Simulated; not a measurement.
**Run report: YBiO₃, geometry relaxation (part 1 of 2)**

YBiO₃ (Pm-3m, 5 atoms in the cell), computed with DFT, r2SCAN+rVV10, plane waves, PAW, no spin polarisation.

The structure was built on a prototype by a generator; it need not be a known phase. The geometry comes from this level: PBEsol.

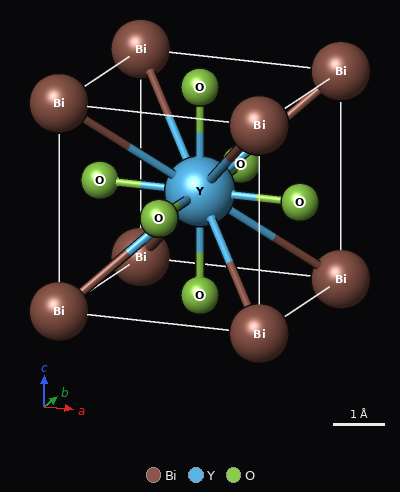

*The structure as given in the input (ball-and-stick view of the cell of the calculation, seen slightly off an axis).*

## The input
```yaml
crystal:
  lattice:
    - [4.2769940996, 0.0, 0.0]
    - [0.0, 4.2769940996, 0.0]
    - [0.0, 0.0, 4.2769940996]
  atoms:
    - { symbol: Bi, position: [0.0, 0.0, 0.0] }
    - { symbol: "Y", position: [0.5, 0.5, 0.5] }
    - { symbol: O, position: [0.5, 0.5, 0.0] }
    - { symbol: O, position: [0.5, 0.0, 0.5] }
    - { symbol: O, position: [0.0, 0.5, 0.5] }
kpoints:
  mp_grid: { grid: [6, 6, 6] }
hamiltonian:
  xc: r2scan
  dispersion: rvv10
scf:
  occupations: { method: fermi_dirac, width: 0.03 }
relax:
  f_tol: 0.01
  cell: {}
  max_steps: 120
output:
  write_density: true
  write_potential: true
  elf: true
  volumetric_format: npy
```

Hardware: 2 threads of AMD EPYC 7571, 32 GiB of memory available, shared host.

Launch command:
```bash
dft run input.yaml --threads 2 --pin off --max-ram 2211MiB --backend cpu --events-out ev --progress --plain --runs-dir out
```

## The program's output
```
Engine: dft, x86_64-unknown-linux-gnu
Pseudopotentials: kind: paw
Pseudopotential: Bi, paw, valence charge 15, recommended cutoff 500 eV (meta_gga), Bi.paw
Pseudopotential: Y, paw, valence charge 11, recommended cutoff 500 eV (meta_gga), Y.paw
Pseudopotential: O, paw, valence charge 6, recommended cutoff 500 eV (meta_gga), O.paw
Functional definition: r2SCAN+rVV10
  parameter k0 = 0.174
  parameter k1 = 0.065
  parameter a1 = 4.9479
  exchange = r2scan_x(k0 = k0, k1 = k1, a1 = a1)
  correlation = r2scan_c + rvv10(11.95, 0.0093)
Crystal: 5 atoms, lattice volume = 78.238 Å³
Basis set: ecut = 500 eV, 1935 PW (Γ), exchange–correlation on 144×144×144 points (64 copies of the dense FFT grid, shifted against one another)
Bands: 27, of which v1, the nominal top of the filled ones, is band 22 counted from 1 (21 counted from 0)
Symmetry: 48 space group operations
Space group: Pm-3m (ITA 221), of the structure as read, at distance tolerance 4.3e-5 Å
k-points: 20 of 216
Non-local potential: Bi, projectors of the file, l = 0: 2, l = 1: 2, l = 2: 2, l = 3: 2
Non-local potential: Y, projectors of the file, l = 0: 3, l = 1: 2, l = 2: 2, l = 3: 1
Non-local potential: O, projectors of the file, l = 0: 2, l = 1: 2, l = 2: 1
PAW form: soft (Blöchl's): semilocal exchange-correlation on the pseudo side does not see the compensation charge
rVV10 density: all electrons in the spheres
PAW frozen core: Bi, regenerated for the run's functional (the file was generated under x = pbe(κ = 0.804, μ = 0.2195149727645171), c = pbe(β = 0.06672455060314922))
PAW frozen core: Y, regenerated for the run's functional (the file was generated under x = pbe(κ = 0.804, μ = 0.2195149727645171), c = pbe(β = 0.06672455060314922))
PAW frozen core: O, regenerated for the run's functional (the file was generated under x = pbe(κ = 0.804, μ = 0.2195149727645171), c = pbe(β = 0.06672455060314922))
PAW one-centre angular grid: Bi, 590 points (default); XC on 160 Gauss nodes
PAW one-centre angular grid: Y, 590 points (default); XC on 160 Gauss nodes
PAW one-centre angular grid: O, 302 points (default); XC on 160 Gauss nodes
Initial density: superposition of atomic densities (neutral atoms: chi_scale 0, normalization atom), corrected by the library's trained network
Initial wavefunctions: pseudopotential atomic-orbital guess
Functional: x = r2scan, c = r2scan + rvv10(b = 11.95, C = 0.0093); τ floored in thin density (d = 2e-4 eV/Å³)
SCF iter   1: F=—  HF=-17972.435320 eV  |F-HF|=—  |Δ(HF+E_count)|=         —  Δρ=1.41e-2  dr2=2.68e-1  dr2_τ=2.18e-1  ethr=1.77e-3  ⟨swp⟩=7.0  Hψ=2347  notcnv=0
preconditioner: auto → Resta (q_TF=auto, 2.479 Å⁻¹)  ε∞=3.6  [insulator: Δε(μ)=0.625 eV  Ē_g=17.031 eV  σ=0.030 eV  W_gap=1.00  n_scr=18 (ndim 8)  ℏωp=27.2 eV  f_vac=0.000  D(μ)=0.00/eV (n_scr^D=0)  ε∞_Penn≈3.6]
SCF iter   2: F=—  HF=-17972.497203 eV  |F-HF|=—  |Δ(HF+E_count)|=   6.19e-2  Δρ=9.21e-3  dr2=2.52e-2  dr2_τ=1.22e-2  ethr=6.10e-4  ⟨swp⟩=2.6  Hψ=1026  notcnv=0  defer=19
SCF iter   3: F=—  HF=-17972.494843 eV  |F-HF|=—  |Δ(HF+E_count)|=   2.36e-3  Δρ=3.57e-3  dr2=7.48e-3  dr2_τ=4.71e-4  ethr=5.73e-5  ⟨swp⟩=2.0  Hψ=853  notcnv=0  defer=19
SCF iter   4: F=—  HF=-17972.493840 eV  |F-HF|=—  |Δ(HF+E_count)|=   1.00e-3  Δρ=1.16e-3  dr2=6.46e-4  dr2_τ=5.39e-5  ethr=1.70e-5  ⟨swp⟩=1.1  Hψ=522  notcnv=0  defer=19
SCF iter   5: F=—  HF=-17972.493792 eV  |F-HF|=—  |Δ(HF+E_count)|=   4.78e-5  Δρ=2.12e-4  dr2=2.76e-5  dr2_τ=1.49e-6  ethr=1.47e-6  ⟨swp⟩=2.6  Hψ=797  notcnv=0  defer=19
SCF iter   6: F=—  HF=-17972.493859 eV  |F-HF|=—  |Δ(HF+E_count)|=   6.71e-5  Δρ=2.38e-5  dr2=7.16e-7  dr2_τ=3.35e-8  ethr=6.27e-8  ⟨swp⟩=2.2  Hψ=788  notcnv=0  defer=19
SCF iter   7: F=-17972.493859 eV  HF=-17972.493859 eV  |F-HF|=2.03e-9  |Δ(HF+E_count)|=   5.53e-8  Δρ=3.80e-6  dr2=8.92e-9  dr2_τ=7.76e-10  ethr=2.27e-10  ⟨swp⟩=9.7  Hψ=3901  notcnv=0
SCF 1 converged in 7 iterations: F = -17972.493859 eV  dr2 = 8.92e-9
  greatest PAW one-centre occupation: 0.997 electrons in one spin orbital (limit 2), on the Y atom at site 1 (counted from 0), in its partial waves of l = 0
relax step   1: F+E_penalty+E_count = -17972.49385944 eV  Δ(F+E_penalty+E_count) = +0.000e0 eV  max|allowed force component| = 3.318e-29 eV/Å  Δτ_max = 0.0000 Å  P = +0.839 GPa  Ω = 78.238 Å³  (7 SCF iters, dr2 threshold 1.00e-7 eV, accepted)
Crystal: 5 atoms, lattice volume = 78.956 Å³
Basis set: ecut = 500 eV, 2007 PW (Γ), exchange–correlation on 144×144×144 points (64 copies of the dense FFT grid, shifted against one another)
rVV10 density: all electrons in the spheres
Initial density: handed on by an earlier stage of this run
Initial wavefunctions: those handed on with the density
iter 1 solved again at ethr=4.30e-6 eV; its pass at ethr=3.10e-3 eV (dr2=1.89e-3 eV) is discarded
SCF iter   1: F=—  HF=-17972.491427 eV  |F-HF|=—  |Δ(HF+E_count)|=         —  Δρ=1.16e-3  dr2=1.80e-3  dr2_τ=2.89e-3  ethr=4.30e-6  ⟨swp⟩=2.4  Hψ=3018  notcnv=0
preconditioner: auto → Resta (q_TF=auto, 2.475 Å⁻¹)  ε∞=3.6  [insulator: Δε(μ)=0.249 eV  Ē_g=16.923 eV  σ=0.030 eV  W_gap=0.95  n_scr=18 (ndim 8)  ℏωp=27.1 eV  f_vac=0.000  D(μ)=0.08/eV (n_scr^D=0)  ε∞_Penn≈3.6]
SCF iter   2: F=—  HF=-17972.494649 eV  |F-HF|=—  |Δ(HF+E_count)|=   3.22e-3  Δρ=4.79e-4  dr2=3.32e-4  dr2_τ=2.76e-5  ethr=4.10e-6  ⟨swp⟩=2.0  Hψ=899  notcnv=0
SCF iter   3: F=—  HF=-17972.494549 eV  |F-HF|=—  |Δ(HF+E_count)|=   1.01e-4  Δρ=2.06e-4  dr2=6.82e-5  dr2_τ=6.38e-6  ethr=7.55e-7  ⟨swp⟩=2.2  Hψ=825  notcnv=0
SCF iter   4: F=—  HF=-17972.494533 eV  |F-HF|=—  |Δ(HF+E_count)|=   1.52e-5  Δρ=8.35e-5  dr2=5.30e-6  dr2_τ=3.06e-7  ethr=1.55e-7  ⟨swp⟩=2.1  Hψ=849  notcnv=0
SCF iter   5: F=—  HF=-17972.494534 eV  |F-HF|=—  |Δ(HF+E_count)|=   3.21e-7  Δρ=5.81e-5  dr2=3.72e-6  dr2_τ=2.37e-7  ethr=1.20e-8  ⟨swp⟩=2.3  Hψ=819  notcnv=0
SCF iter   6: F=—  HF=-17972.494533 eV  |F-HF|=—  |Δ(HF+E_count)|=   5.23e-7  Δρ=2.93e-5  dr2=9.33e-7  dr2_τ=1.15e-8  ethr=8.46e-9  ⟨swp⟩=1.0  Hψ=540  notcnv=0
SCF iter   7: F=-17972.494533 eV  HF=-17972.494533 eV  |F-HF|=6.92e-8  |Δ(HF+E_count)|=   1.52e-7  Δρ=8.72e-6  dr2=8.55e-8  dr2_τ=1.22e-9  ethr=1.14e-9  ⟨swp⟩=8.8  Hψ=3413  notcnv=0
SCF 2 converged in 7 iterations: F = -17972.494533 eV  dr2 = 8.55e-8
relax step   2: F+E_penalty+E_count = -17972.49453302 eV  Δ(F+E_penalty+E_count) = -6.736e-4 eV  max|allowed force component| = 3.274e-30 eV/Å  Δτ_max = 0.0000 Å  P = -0.381 GPa  Ω = 78.956 Å³  energy of the carried Pulay correction = -3.302e-4 eV  (7 SCF iters, dr2 threshold 5.00e-7 eV, accepted)
Crystal: 5 atoms, lattice volume = 78.731 Å³
rVV10 density: all electrons in the spheres
iter 1 solved again at ethr=3.95e-7 eV; its pass at ethr=3.10e-3 eV (dr2=1.74e-4 eV) is discarded
SCF iter   1: F=—  HF=-17972.494605 eV  |F-HF|=—  |Δ(HF+E_count)|=         —  Δρ=3.54e-4  dr2=1.65e-4  dr2_τ=2.80e-4  ethr=3.95e-7  ⟨swp⟩=2.0  Hψ=2912  notcnv=0
preconditioner: auto → Resta (q_TF=auto, 2.476 Å⁻¹)  ε∞=3.6  [insulator: Δε(μ)=0.285 eV  Ē_g=16.941 eV  σ=0.030 eV  W_gap=0.97  n_scr=18 (ndim 8)  ℏωp=27.1 eV  f_vac=0.000  D(μ)=0.04/eV (n_scr^D=0)  ε∞_Penn≈3.6]
SCF iter   2: F=—  HF=-17972.494918 eV  |F-HF|=—  |Δ(HF+E_count)|=   3.13e-4  Δρ=1.47e-4  dr2=3.24e-5  dr2_τ=2.38e-6  ethr=3.75e-7  ⟨swp⟩=2.0  Hψ=800  notcnv=0
SCF iter   3: F=—  HF=-17972.494910 eV  |F-HF|=—  |Δ(HF+E_count)|=   7.77e-6  Δρ=6.11e-5  dr2=5.81e-6  dr2_τ=6.02e-7  ethr=7.35e-8  ⟨swp⟩=2.2  Hψ=839  notcnv=0
SCF iter   4: F=—  HF=-17972.494908 eV  |F-HF|=—  |Δ(HF+E_count)|=   1.25e-6  Δρ=2.46e-5  dr2=4.59e-7  dr2_τ=2.66e-8  ethr=1.32e-8  ⟨swp⟩=2.1  Hψ=863  notcnv=0
SCF iter   5: F=-17972.494908 eV  HF=-17972.494909 eV  |F-HF|=2.86e-7  |Δ(HF+E_count)|=   3.64e-8  Δρ=1.78e-5  dr2=3.50e-7  dr2_τ=2.22e-8  ethr=8.23e-10  ⟨swp⟩=8.9  Hψ=3615  notcnv=0
SCF 3 converged in 5 iterations: F = -17972.494908 eV  dr2 = 3.50e-7
relax step   3: F+E_penalty+E_count = -17972.49490824 eV  Δ(F+E_penalty+E_count) = -3.752e-4 eV  max|allowed force component| = 1.061e-29 eV/Å  Δτ_max = 0.0000 Å  P = -0.005 GPa  Ω = 78.731 Å³  energy of the carried Pulay correction = -2.268e-4 eV  (5 SCF iters, dr2 threshold 3.62e-7 eV, accepted)
rVV10 density: all electrons in the spheres
Initial wavefunctions: pseudopotential atomic-orbital guess (no wavefunctions were taken with the density)
iter 1 solved again at ethr=5.47e-8 eV; its pass at ethr=3.10e-3 eV (dr2=2.41e-5 eV) is discarded
SCF iter   1: F=—  HF=-17972.495082 eV  |F-HF|=—  |Δ(HF+E_count)|=         —  Δρ=2.82e-5  dr2=3.48e-7  dr2_τ=1.18e-7  ethr=5.47e-8  ⟨swp⟩=4.2  Hψ=4150  notcnv=0
preconditioner: auto → Resta (q_TF=auto, 2.476 Å⁻¹)  ε∞=3.6  [insulator: Δε(μ)=0.277 eV  Ē_g=16.939 eV  σ=0.030 eV  W_gap=0.97  n_scr=18 (ndim 8)  ℏωp=27.1 eV  f_vac=0.000  D(μ)=0.05/eV (n_scr^D=0)  ε∞_Penn≈3.6]
SCF iter   2: F=—  HF=-17972.495118 eV  |F-HF|=—  |Δ(HF+E_count)|=   3.60e-5  Δρ=1.42e-5  dr2=3.71e-8  dr2_τ=5.65e-8  ethr=7.90e-10  ⟨swp⟩=2.0  Hψ=870  notcnv=0
SCF iter   3: F=—  HF=-17972.495118 eV  |F-HF|=—  |Δ(HF+E_count)|=   1.13e-7  Δρ=7.68e-6  dr2=1.02e-8  dr2_τ=1.65e-8  ethr=8.42e-11  ⟨swp⟩=2.0  Hψ=797  notcnv=0
SCF iter   4: F=—  HF=-17972.495118 eV  |F-HF|=—  |Δ(HF+E_count)|=   6.92e-8  Δρ=2.09e-6  dr2=9.31e-10  dr2_τ=1.07e-9  ethr=2.33e-11  ⟨swp⟩=2.5  Hψ=872  notcnv=0
SCF iter   5: F=-17972.495118 eV  HF=-17972.495118 eV  |F-HF|=5.46e-11  |Δ(HF+E_count)|=   5.07e-9  Δρ=2.49e-7  dr2=2.82e-11  dr2_τ=1.59e-11  ethr=1.00e-12  ⟨swp⟩=5.3  Hψ=3163  notcnv=0
SCF 4 converged in 5 iterations: F = -17972.495118 eV  dr2 = 2.82e-11
relax step   4: F+E_penalty+E_count = -17972.49511842 eV  Δ(F+E_penalty+E_count) = -2.102e-4 eV  max|allowed force component| = 5.601e-30 eV/Å  Δτ_max = 0.0000 Å  P = -0.005 GPa  Ω = 78.731 Å³  stress off target by 5.02e-3 GPa  SCF on the basis re-selected at this cell (its energy is not comparable with the rows above)  (5 SCF iters)
```

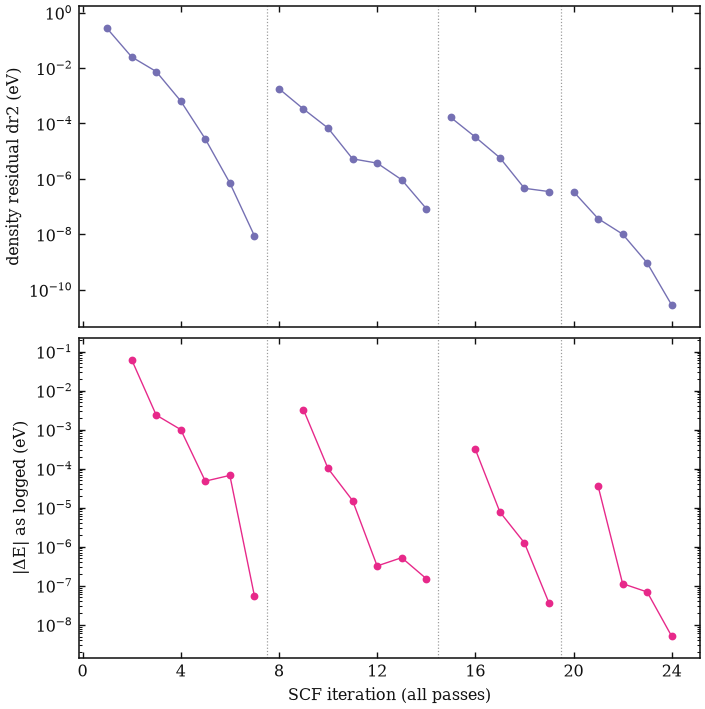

*Convergence of the self-consistent field: density residual dr2 and size of the energy change against the SCF iteration. The dotted lines part the SCF passes of the relaxation: geometry steps, rejected trials and re-solves on a re-selected basis.*

The passes take 7, 7, 5 and 5 iterations.

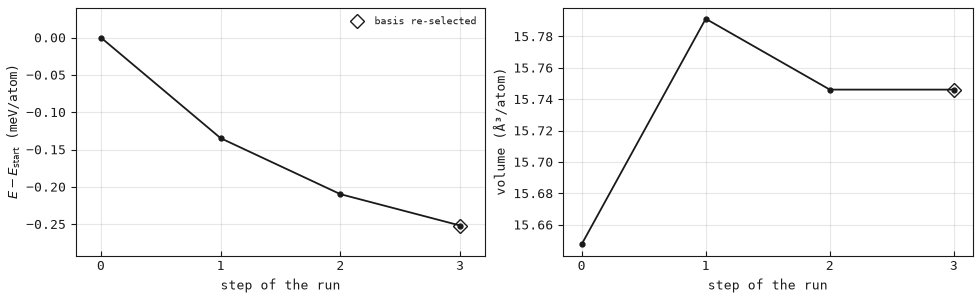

*Progress of the relaxation, step by step (the first geometry is step 0 here and step 1 in the log).*

The energy falls by 0.2 meV per atom in 2 geometry steps. All forces vanish by symmetry, so only the cell relaxes. The pressure goes from 0.84 to −0.01 GPa. No atom moves by more than 0.005 Å relative to the cell. A last SCF at the same geometry on a re-selected plane-wave basis shifts the energy by next to nothing (0.0 meV per atom).

```
basis re-selected at this cell: Δ(F+E_penalty+E_count) = -2.102e-4 eV, ΔP = +0.000 GPa vs the last step (what re-selecting the basis moved, of the pressure what is left beyond the Pulay correction that the steps carried, after the strain that the cell walked since its last selection, with what the two solves' SCF thresholds leave and, on support functions, any second-order correction that the steps lacked; it is no measure of the basis error at this ecutwfc). This SCF's stress stands 5.02e-3 GPa from its target on what of the cell is left free (relax.cell.stress_tol is 5.00e-2 GPa) and its largest allowed force component is 5.60e-30 eV/Å (relax.f_tol is 1.00e-2 eV/Å): within both
SCF converged after 5 iterations
Free energy (F): -17972.495118 eV
Harris-Foulkes:  -17972.495118 eV  (|F-HF|=5.46e-11)
Internal energy: -17972.494833 eV  (E = F + TS)
E sigma→0 (E₀):  -17972.494975 eV
Entropy (-TS):   -0.000286 eV (-0.057 meV/atom)
Fermi energy:    8.822436 eV
```

The r2SCAN+rVV10 relaxation behind this (5 atoms in its input) needed 37 s (wall time) on 2 threads of AMD EPYC 7571. The machine was shared, so the time is rough. The program was a development build.
